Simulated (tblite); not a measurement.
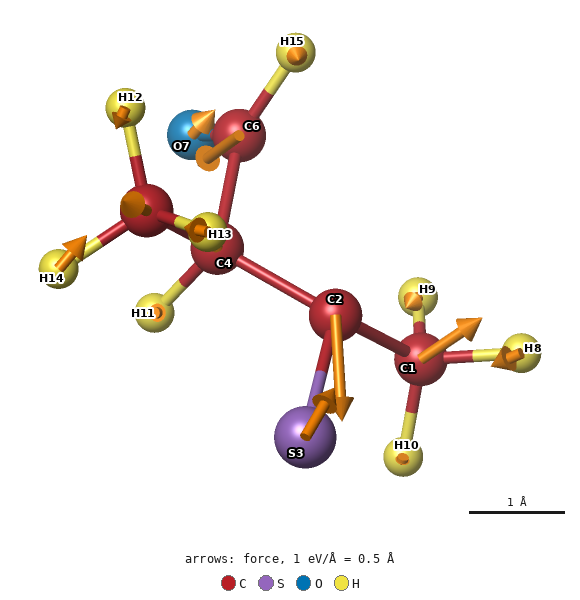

Starting geometry of C₅H₈OS (charge −1, multiplicity 2) with the computed forces as orange arrows. A ball-and-stick model, seen from a free direction.

Theory: tblite 0.8.0, GFN2-xTB geometry optimisation, gas phase. 

**Is this structure relaxed? If not, where do the atoms go?**

It isn't relaxed: the largest force vector, on a C atom, is 2.27 eV/Å. The final displacements have little in common with the starting forces (cosine between the two patterns 0.17). After 100 geometry steps the energy has fallen by 28.4 kcal/mol. The largest move after the best rigid fit is that of the S atom, 2.03 Å. By element the largest moves are S 2.03 Å, O 1.27 Å, H 1.08 Å, C 0.64 Å. Near-neighbour distances that change, for instance: C–C 2.504 → 1.704 Å, C–S 1.780 → 1.716 Å, C–H 1.126 → 1.089 Å, C–C 1.483 → 1.513 Å. Among the angles between lasting bonds that change: C–C–C 114.5° → 68.9°, C–C–C 106.9° → 119.8°, C–C–H 123.8° → 113.1°. Cost: 0.5 s on 1 thread of Arm Neoverse V2, with other jobs on the host.
